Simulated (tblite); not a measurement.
**Frequency calculation, with input and output: TiBrCl3**

- system: TiBrCl3, SMILES [Cl][Ti]([Cl])([Cl])[Br]
- method: GFN2-xTB harmonic vibrations, gas phase (tblite 0.8.0)

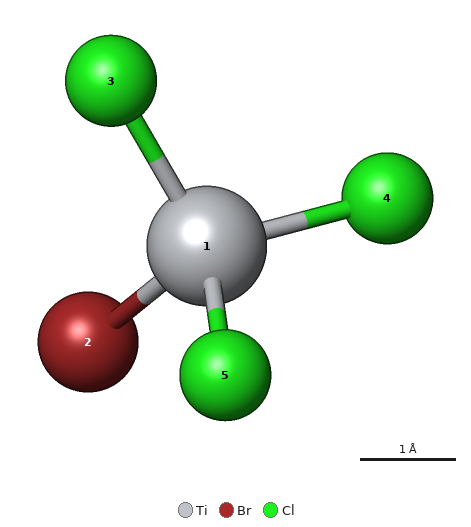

Figure 1. The structure (ball-and-stick view, seen at a tilt; atoms are numbered from 1 in the order of the input). Sticks mark near contacts. Bond lengths as drawn: Br–Ti 2.33 Å and Cl–Ti 2.11 Å.

Input file:
```
{"job": {"kind": "ir", "xc": "GFN2-xTB", "basis": "xTB"}, "charge": 0, "multiplicity": 1}
Ti     0.003462     0.001179    -0.066863
Br     0.003830    -0.002111     2.268101
Cl     2.000634     0.002596    -0.745881
Cl    -0.995472     1.731807    -0.742964
Cl    -0.995211    -1.727756    -0.746764
```

The first line tells a small driver script what to run in tblite; the rest is the geometry in Å.

Launched with:
```bash
OMP_NUM_THREADS=1 python <driver script> task.json out
```

Output:
```
mode    cm-1     km/mol
  1      94.1      4.25
  2      94.2      4.09
  3     104.8     10.02
  4     110.8      6.55
  5     110.9      6.50
  6     287.1      0.76
  7     406.7     44.06
  8     448.5     83.86
  9     448.8     83.98
ZPE 12.596  H(298)-E 35.416  G(298)-E -77.037 kJ/mol  S 377.17 J/(mol K)
```

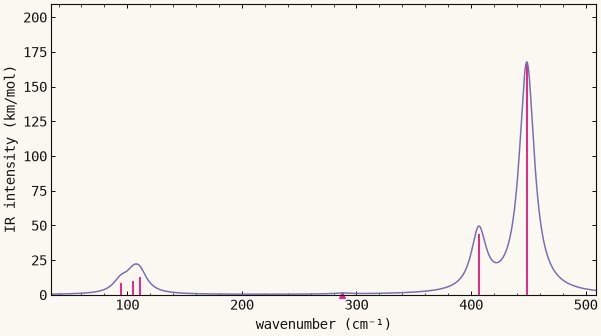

Figure 2. Harmonic infrared spectrum, unscaled: sticks (degenerate modes added up, dark ones marked on the axis) with a Lorentzian envelope of 16 cm⁻¹ full width, scaled to the tallest stick. 9 modes from 94 to 449 cm⁻¹, none imaginary. The strongest line is at 449 cm⁻¹ (168 km/mol). All modes, in cm⁻¹ (km/mol): 94 (4.2), 94 (4.1), 105 (10.0), 111 (6.5), 111 (6.5), 287 (0.8), 407 (44), 448 (84), 449 (84).

Summary:

| quantity | value |
| --- | --- |
| outcome | converged |
| total energy | −533.1725 eV |
| zero-point energy | 3.0110 kcal/mol |
| hardware | 1 CPU thread, shared host |
| peak memory | 0.18 GiB |

Time and hardware: the GFN2-xTB harmonic vibrations run behind this (5 atoms in its input) needed 0.15 s of wall time on one thread of Intel Xeon 6975P-C. The machine was shared with other jobs, which can slow a run.
